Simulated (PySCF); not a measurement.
# SiH (SMILES [SiH]) at UCCSDT/def2-SVP

What is the vertical ionisation energy of SiH at UCCSDT/def2-SVP? 

Program for the calculation: PySCF 2.14.0.

14 further runs of the same task are left out: 1 that didn't finish, 13 set aside as unsound or not needed.

**1. Starting point**

SiH has 2 atoms, charge 0, and is taken as a doublet. As SMILES, `[SiH]`. The coordinates come from a GFN2-xTB relaxation.

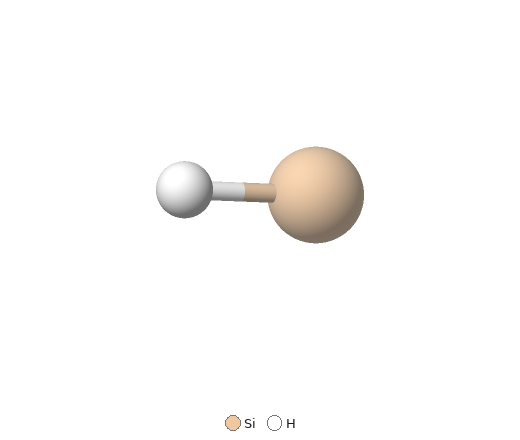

The structure, seen from a chosen angle (silicon light orange, hydrogen white).

**2. The energy at UCCSDT/def2-SVP**

geometry.xyz reads:

```xyz
2
HSi
Si     0.000000     0.000000     0.000000
H      0.000000     0.000000     1.516560
```

calc.py reads:

```python
# HSi
from pyscf import gto, scf, cc

mol = gto.M(
    atom='geometry.xyz',
    charge=0,
    verbose=3,
    max_memory=1860,
    spin=1,
    basis='def2-svp',
)

mf = scf.UHF(mol)
mf.conv_tol = 1e-10
mf.kernel()
if not mf.converged:
    mf = mf.newton().run(mf.mo_coeff, mf.mo_occ)

mycc = cc.CCSDT(mf, frozen=5)
mycc.kernel()
etot = mycc.e_tot
print(f'total energy: {etot:.8f} hartree')
```

Launch:

```console
$ OMP_NUM_THREADS=1 python calc.py
```

Log:

```text
converged SCF energy = -289.333997463071  <S^2> = 0.76430254  2S+1 = 2.0142518
_make_eris_incore_UCCSDT

WARN: A large `blksize_v_aaa` is being used, which may cause large memory consumption
      for storing contraction intermediates. If memory is sufficient, consider using
      `pyscf.cc.uccsdt_highm.UCCSDT` instead.

WARN: A large `blksize_v_aab` is being used, which may cause large memory consumption
      for storing contraction intermediates. If memory is sufficient, consider using
      `pyscf.cc.uccsdt_highm.UCCSDT` instead.

UCCSDT converged
E(UCCSDT) = -289.4231192746602   E_corr = -0.08912181158877575
E_corr(same-spin) = -0.00840502252544298
E_corr(oppo-spin) = -0.0807167890633328
total energy: -289.42311927 hartree
```

Wall time 1.6 s (1 thread of Arm Neoverse V1, shared host); peak memory 0.11 GiB.

**3. The singlet cation**

geometry.xyz is that of step 2.

job.py reads:

```python
from pyscf import gto, scf, cc

mol = gto.M(
    atom='geometry.xyz',
    spin=0,
    charge=1,
    max_memory=1860,
    verbose=3,
    basis='def2-svp',
)

myscf = scf.RHF(mol)
myscf.conv_tol = 1e-10
myscf.kernel()
if not myscf.converged:
    myscf = myscf.newton().run(myscf.mo_coeff, myscf.mo_occ)

mycc = cc.CCSDT(myscf, frozen=5)
mycc.kernel()
e_tot = mycc.e_tot
print('E = %.10f Eh' % e_tot)
```

Launch:

```console
$ OMP_NUM_THREADS=1 python job.py
```

Log:

```text
converged SCF energy = -289.058799531926
_make_eris_incore_RCCSDT

WARN: A large `blksize` is being used, which may cause large memory consumption
      for storing contraction intermediates. If memory is sufficient, consider using
      `pyscf.cc.rccsdt_highm.RCCSDT` instead.

WARN: A large `blksize_oovv` is being used, which may cause large memory consumption
      for storing contraction intermediates. If memory is sufficient, consider using
      `pyscf.cc.rccsdt_highm.RCCSDT` instead.

WARN: A large `blksize_oooo` is being used, which may cause large memory consumption
      for storing contraction intermediates. If memory is sufficient, consider using
      `pyscf.cc.rccsdt_highm.RCCSDT` instead.

RCCSDT converged
E(RCCSDT) = -289.1418249539826   E_corr = -0.08302542205668802
E_corr(same-spin) = -0.00367907580173941
E_corr(oppo-spin) = -0.0793463462549486
E = -289.1418249540 Eh
```

It took 0.84 s on 1 thread of Arm Neoverse V1, shared host; peak memory 0.11 GiB.

**4. Results**

Level: UCCSDT/def2-SVP, 5 core orbitals frozen.

| quantity | value |
| --- | --- |
| doublet SiH: total energy | -289.42312 Eh |
| doublet SiH: dipole moment (Hartree–Fock density) | 0.36 D |
| doublet SiH: HOMO energy (Hartree–Fock orbitals) (highest over α and β) | -8.03 eV |
| doublet SiH: LUMO energy (Hartree–Fock orbitals) (lowest over α and β) | 0.18 eV |
| doublet SiH: correlation energy (5 core orbitals frozen) | -89.1 mEh |
| doublet SiH: ⟨S²⟩ of the reference determinant | 0.764 |
| doublet SiH: T1 diagnostic | 0.016 |
| singlet cation: total energy | -289.14182 Eh |
| singlet cation: HOMO energy (Hartree–Fock orbitals) | -17.98 eV |
| singlet cation: LUMO energy (Hartree–Fock orbitals) | -6.98 eV |
| singlet cation: HOMO–LUMO gap (Hartree–Fock orbitals) | 11.00 eV |
| singlet cation: correlation energy (5 core orbitals frozen) | -83.0 mEh |
| singlet cation: T1 diagnostic | 0.012 |
| vertical ionisation energy (to the singlet cation) | 7.654 eV |

What this shows: The vertical ionisation energy comes to 7.65 eV (177 kcal/mol). Only the singlet of the ionised species was computed; a triplet could lie lower.
